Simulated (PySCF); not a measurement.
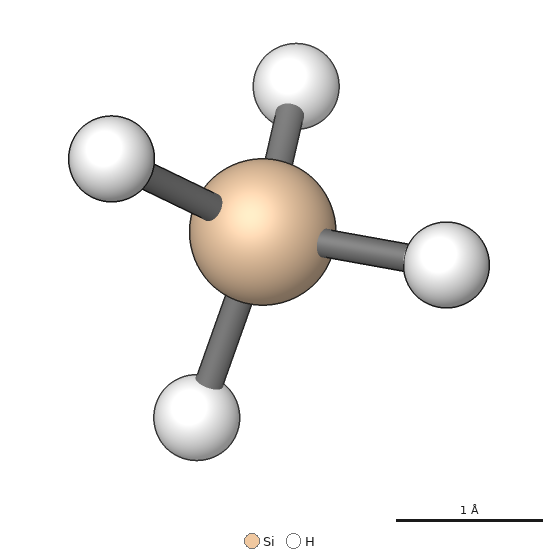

Ball-and-stick drawing of a structure. Every bond is drawn as one stick, whatever its order.

The geometry was computed by an optimisation with PBE0-D4/def2-TZVP. No frequency run is at hand to confirm it as a minimum.

### Give the formula.

SiH4, 5 atoms: 1 silicon and 4 hydrogen.

### Which point group does it belong to?

Td.

### How many atoms are distinct by symmetry?

2: 1 Si, 4 H.

The PBE0-D4/def2-TZVP relaxation behind this (5 atoms in its input) took 3.9 s of wall time on 4 threads of Arm Neoverse V2. The host was shared, so the time is rough.
